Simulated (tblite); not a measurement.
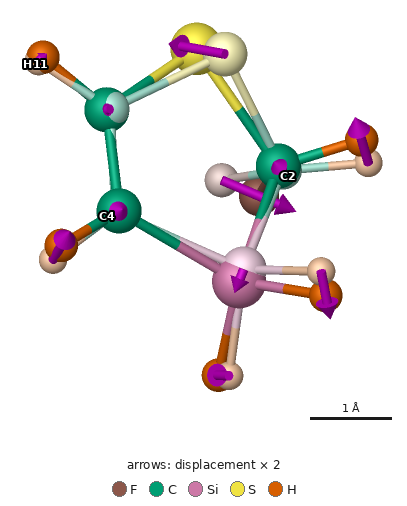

A relaxation of C$_{3}$H$_{5}$FSSi. The starting structure is drawn faded, the final one solid; purple arrows show the displacements, 2 times their true length. The two geometries are superimposed by the best rigid fit.

A ball-and-stick model, seen at a tilt.

Method: GFN2-xTB geometry optimisation, gas phase (tblite). 

> What did the optimiser do to the structure, and how much energy did it gain?

The largest move after the best rigid fit is that of the S atom, 0.52 Å. Largest moves by element: S 0.52 Å, F 0.51 Å, H 0.42 Å, Si 0.16 Å, C 0.15 Å. Some distances before and after: S–Si 2.738 → 3.063 Å, C–Si 1.866 → 1.940 Å, C–Si 1.831 → 1.867 Å, C–H 1.105 → 1.079 Å. Bond angles that change, for instance: Si–C–S 95.3° → 108.8°, S–C–H 123.1° → 113.0°, F–C–H 115.4° → 106.0°. Among other motions, torsion angles change about C–Si by about 25°, C–S by about 25°. Over 47 geometry steps the energy falls by 55.5 kJ/mol. The run took 0.47 s on 1 thread of Arm Neoverse N1, on a shared host.
